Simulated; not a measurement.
# CH6AlBO: what the fields show

Input file:

```
crystal:
  periodic: [false, false, false]
  atoms:
    - {symbol: C, position_ang: [-1.564573, 0.529875, -0.299619]}
    - {symbol: Al, position_ang: [0.258972, 0.165088, -0.932063]}
    - {symbol: B, position_ang: [1.755630, -0.618653, 0.433626]}
    - {symbol: O, position_ang: [1.467553, -0.881620, 1.733705]}
    - {symbol: H, position_ang: [-2.289370, -0.067293, -0.865133]}
    - {symbol: H, position_ang: [-1.735415, 0.330261, 0.761969]}
    - {symbol: H, position_ang: [-1.830290, 1.577287, -0.482823]}
    - {symbol: H, position_ang: [0.563005, 0.468303, -2.469397]}
    - {symbol: H, position_ang: [2.898969, -0.864256, 0.143651]}
    - {symbol: H, position_ang: [0.558519, -0.690291, 1.978885]}
basis:
  gaussian: {orbitals: def2-TZVPP}
hamiltonian: {xc: pbe0, dispersion: d4}
output: {orbitals: {seedname: orbitals}}
```

Run with:

```sh
dft run in.yaml --threads 2 --pin off --events-out ev --progress --plain --max-ram 4352MiB
```

Geometry: PBE0-D4/def2-TZVP.

These are results of RKS PBE0-D4/def2-TZVPP, not measurements.

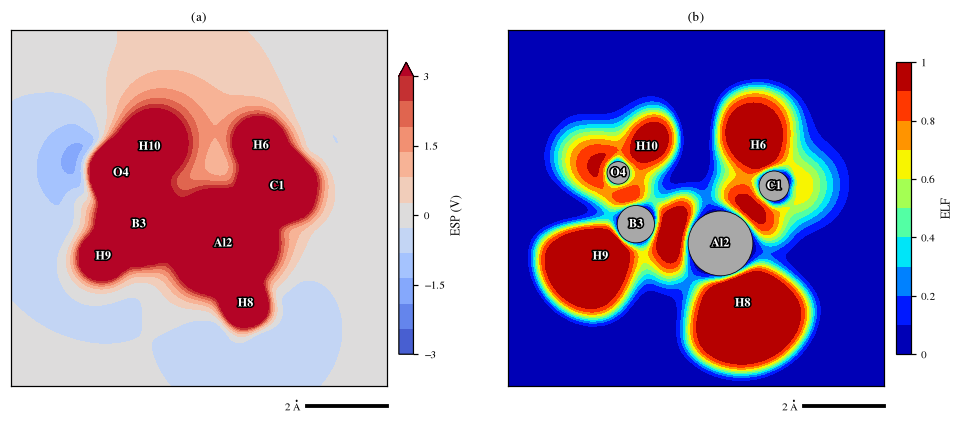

Figure 1. (a) molecular electrostatic potential; (b) ELF on the plane of atoms Al2, B3 and O4. Grey discs cover the atomic cores in the ELF map.

> What does the map show?

Atoms in the plane: C, Al, B, O and H.
B–O (1.36 Å): the ELF peaks at about 0.90 between the atoms: a polar covalent bond.
C–Al (1.96 Å): the ELF peaks at about 0.95 between the atoms; a shared but strongly polarised pair.
Al–B (2.17 Å): the ELF peaks at about 1 between the atoms: localised, covalent bonding.
O–H (0.96 Å): the ELF climbs to about 1 towards the hydrogen, as it does in any bond to H; a covalent bond by its length.
C–H (1.09 Å): the ELF climbs to about 1 towards the hydrogen: a covalent bond by its length.
The ELF also peaks beside O4, away from the bonds: lone-pair regions.
In this plane, outside the dense part of the molecule, the potential is most negative (−1.5 V) near O4.

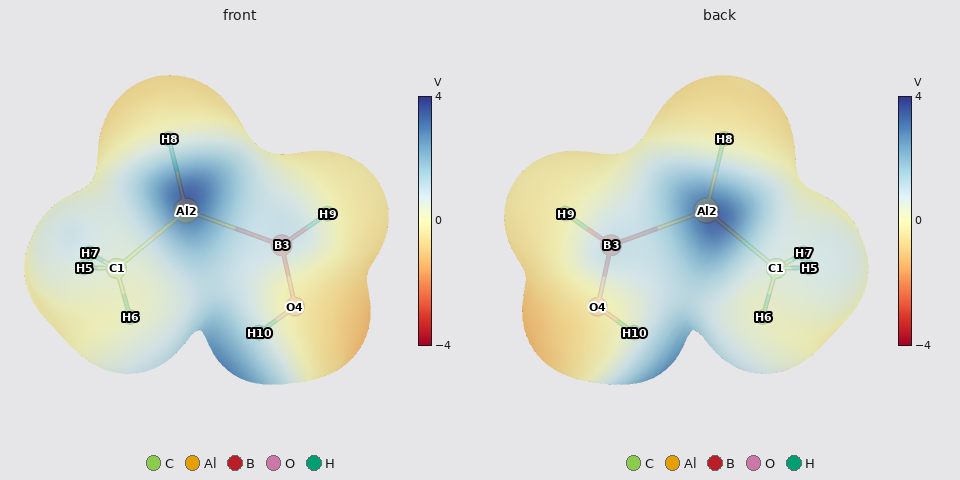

Figure 2. The molecular electrostatic potential painted on the density surface at 0.002 e/bohr³, seen from the front and from behind; red is negative and blue positive.

> Describe the electrostatic potential map.

The most negative region (about −1.2 V) lies over O4, the most positive (about +3.4 V) over Al2. O4 is a likely acceptor of a hydrogen bond.

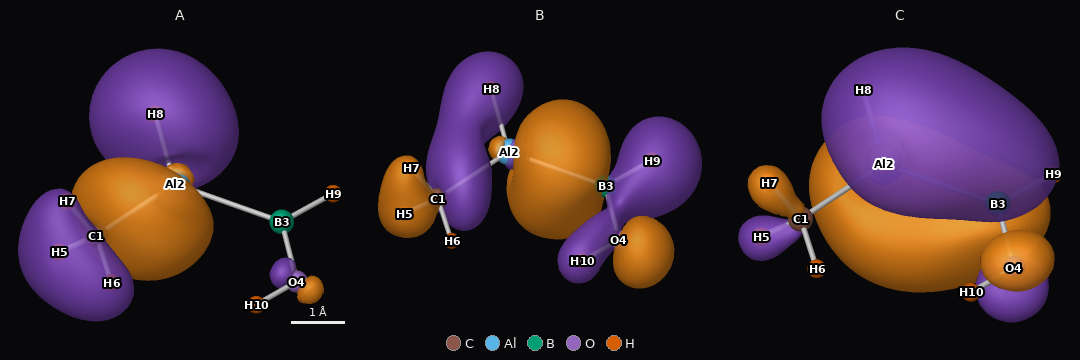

Figure 3. Three frontier orbitals at ±0.08 Å⁻³ᐟ² (orange and purple are the two phases), in no order.

> Order the three orbitals by energy and name them.

A is the HOMO−1 (−8.03 eV). By Hirshfeld shares it lies mainly on C1 (about 30 %), H8 (about 30 %) and Al2 (about 30 %). B is the HOMO (−6.79 eV). By Hirshfeld shares it lies mainly on B3 (about 35 %), Al2 (about 25 %), O4 (about 10 %), H9 (about 10 %) and C1 (about 10 %). C is the LUMO (−2.08 eV). Its weight (Hirshfeld) is mainly on Al2 (about 55 %), B3 (about 30 %) and O4 (about 5 %); π-bonding across Al2–B3.

> What is the HOMO–LUMO gap?

4.71 eV between the orbital energies.

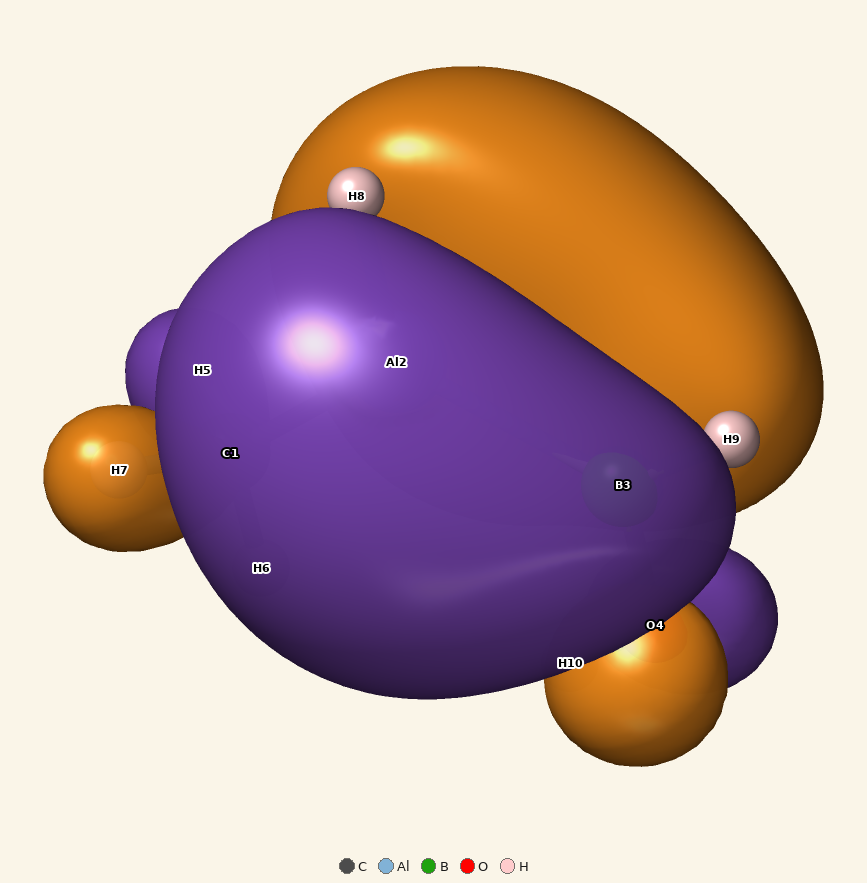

Figure 4. The LUMO at ±0.05 Å⁻³ᐟ² (orange and purple are the two phases), seen at a tilt.

> What is the character of this orbital?

It lies mainly on Al2 (about 55 %), B3 (about 30 %) and O4 (about 5 %); π-bonding across Al2–B3. Its energy is −2.08 eV.

The PBE0-D4/def2-TZVPP single point behind this (10 atoms in its input) needed 3.3 s of wall time on 2 threads of Arm Neoverse V1. The host was shared, and the program was a development build.
